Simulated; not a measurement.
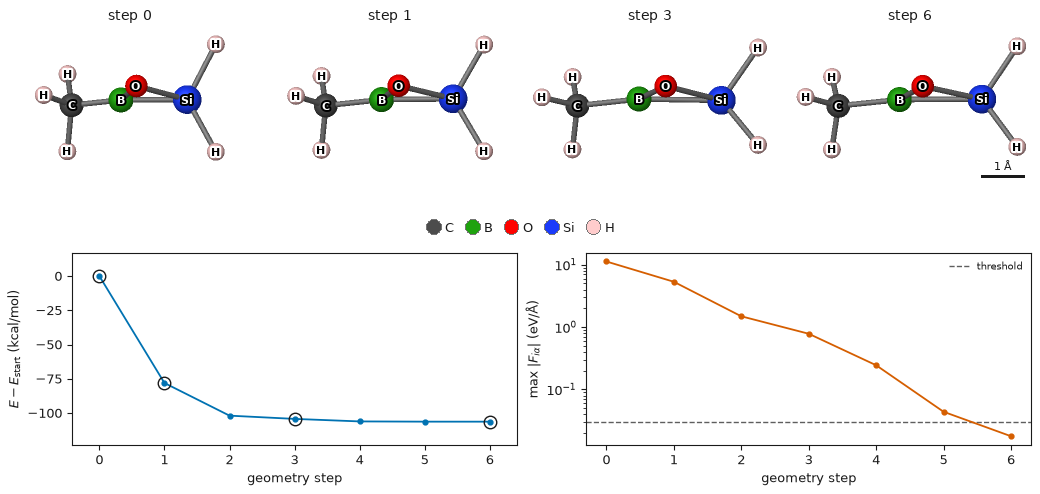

Frames of a relaxation of CH₅BOSi, marked on the history of the run. Style: ball-and-stick. Shown at a tilt.



Computed with RKS PBE-D4/def2-SVP.

Input file:
```yaml
crystal:
  periodic: [false, false, false]
  atoms:
    - {symbol: C, position_ang: [-0.457172, 0.750184, -0.992570]}
    - {symbol: B, position_ang: [0.068977, 0.048030, -0.090921]}
    - {symbol: O, position_ang: [1.352207, -0.277921, 0.058121]}
    - {symbol: Si, position_ang: [0.174634, -0.835908, 1.191873]}
    - {symbol: H, position_ang: [0.406563, 1.030666, -1.646489]}
    - {symbol: H, position_ang: [-0.975697, 1.647618, -0.471005]}
    - {symbol: H, position_ang: [-1.263218, 0.098289, -1.513064]}
    - {symbol: H, position_ang: [0.157864, -2.306097, 1.006081]}
    - {symbol: H, position_ang: [0.535843, -0.154861, 2.457973]}
basis:
  gaussian: {orbitals: def2-SVP}
hamiltonian: {xc: pbe, dispersion: d4}
relax: {f_tol: 0.03, max_steps: 250}
```

Run as
```bash
dft run in.yaml --threads 2 --pin off --events-out ev --progress --plain --max-ram 4352MiB
```

**What happens along the run?**

After 6 geometry steps the energy has fallen by 106.3 kcal/mol. The largest force component goes from 11 to 0.018 eV/Å. The largest moves after the best rigid fit, 0.53 Å, are those of H8 and H9. By element the largest moves are H 0.53 Å, Si 0.35 Å, C 0.32 Å, O 0.15 Å, B 0.05 Å. Some distances before and after: B2–Si4 1.561 → 1.943 Å, C1–B2 1.258 → 1.554 Å, O3–Si4 1.727 → 1.829 Å, C1–H6 1.160 → 1.110 Å. Among the angles between lasting bonds that change: H8–Si4–H9 124.4° → 109.5°, B2–O3–Si4 59.7° → 73.7°, B2–C1–H5 103.6° → 112.3°. The run took 11 s on 2 threads of Arm Neoverse V1, on a shared host. From step 0 to 1: H atoms move most (0.20 Å), energy −78.1 kcal/mol. From step 1 to 3: H atoms move most (0.38 Å), energy −26.2 kcal/mol. From step 3 to 6: Si4 moves most (0.11 Å), energy −2.03 kcal/mol.

```json
{"step": "0", "E − E(0), kcal/mol": "0.00", "largest force component, eV/Å": "11.2660"}
{"step": "1", "E − E(0), kcal/mol": "-78.07", "largest force component, eV/Å": "5.3278"}
{"step": "2", "E − E(0), kcal/mol": "-101.91", "largest force component, eV/Å": "1.4904"}
{"step": "3", "E − E(0), kcal/mol": "-104.28", "largest force component, eV/Å": "0.7824"}
{"step": "4", "E − E(0), kcal/mol": "-106.13", "largest force component, eV/Å": "0.2446"}
{"step": "5", "E − E(0), kcal/mol": "-106.30", "largest force component, eV/Å": "0.0439"}
{"step": "6", "E − E(0), kcal/mol": "-106.31", "largest force component, eV/Å": "0.0178"}
```
